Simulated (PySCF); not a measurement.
**C$_{8}$H$_{7}$FO$_{2}$Ru (Ru(C5H4Me)(CO)2F): density, localisation and related maps**

```xyz
19

Ru   -0.1225    0.4259   -0.9066
C     0.1006   -0.8209    1.0072
C    -0.0141   -2.3008    0.9278
C     1.2852   -0.0625    0.7778
C     0.9358    1.3337    0.7884
C    -0.4632    1.4304    1.0149
C    -0.9841    0.0953    1.1434
H    -0.2331   -2.5537   -0.1268
H    -0.8319   -2.6732    1.5592
H     0.9236   -2.7907    1.2220
H     2.2822   -0.4779    0.6405
H     1.6277    2.1682    0.6837
H    -1.0337    2.3526    1.1161
H    -2.0210   -0.1746    1.3358
C     1.0691    1.0077   -2.2157
O     1.8329    1.3962   -2.9747
C    -1.5572    1.2167   -1.7939
O    -2.4485    1.7386   -2.2874
F    -0.4105   -1.3175   -1.8270
```

Geometry: PBE0-D3(BJ)/def2-SVP; core potentials replace the inner electrons of Ru.

Computed with B3LYP/def2-SVPD, SCF density, gas phase, scalar-relativistic core potentials on the heavy atoms in PySCF 2.14.0.

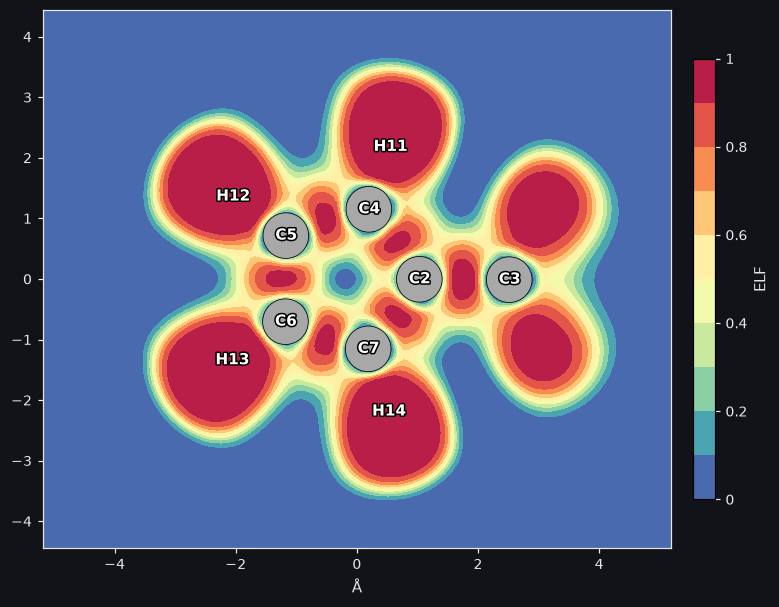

Figure 1. ELF on the plane of atoms C5, C6 and H13. Grey discs cover the atomic cores.

### What do the fields say about this system?

Atoms in the plane: C and H. C–C (1.42 Å): the ELF peaks at about 0.95 between the atoms (a covalent bond). C–H (1.09 Å): the ELF climbs to about 1 towards the hydrogen, as it does in any bond to H: a covalent bond by its length. C–C (1.49 Å): the ELF peaks at about 0.95 between the atoms, as expected for a covalent bond.

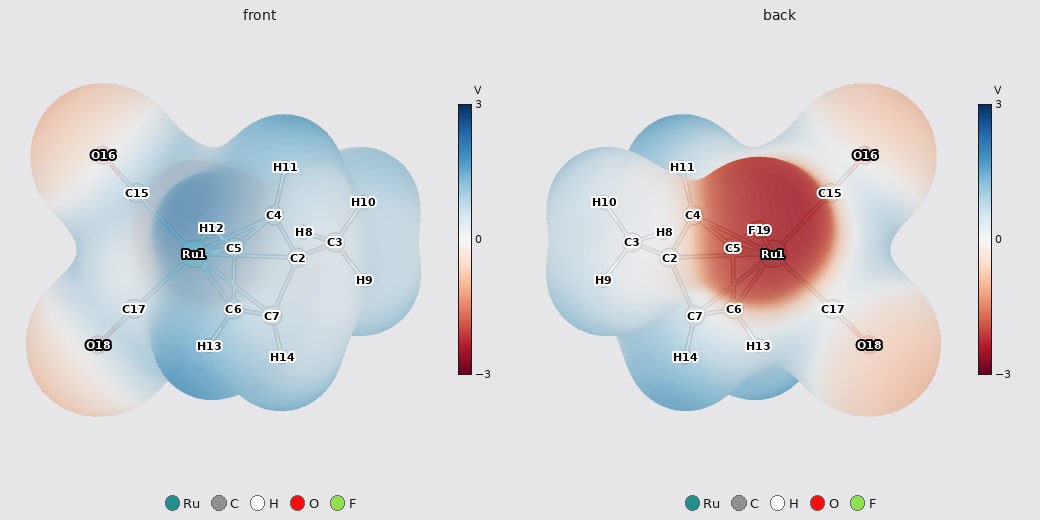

Figure 2. The molecular electrostatic potential painted on the density surface at 0.002 e/bohr³, seen from the front and from behind; red is negative and blue positive.

### Where is the surface potential most negative and most positive?

The most negative region (about −2.2 V) lies over F19, the most positive (about +1.5 V) over H12 and H13.

The TDDFT B3LYP/def2-SVPD run behind this (19 atoms in its input) took 6.8 min on one thread of Intel Xeon at 2.5 GHz, with a peak memory of 1.6 GiB. The host was shared with other jobs.
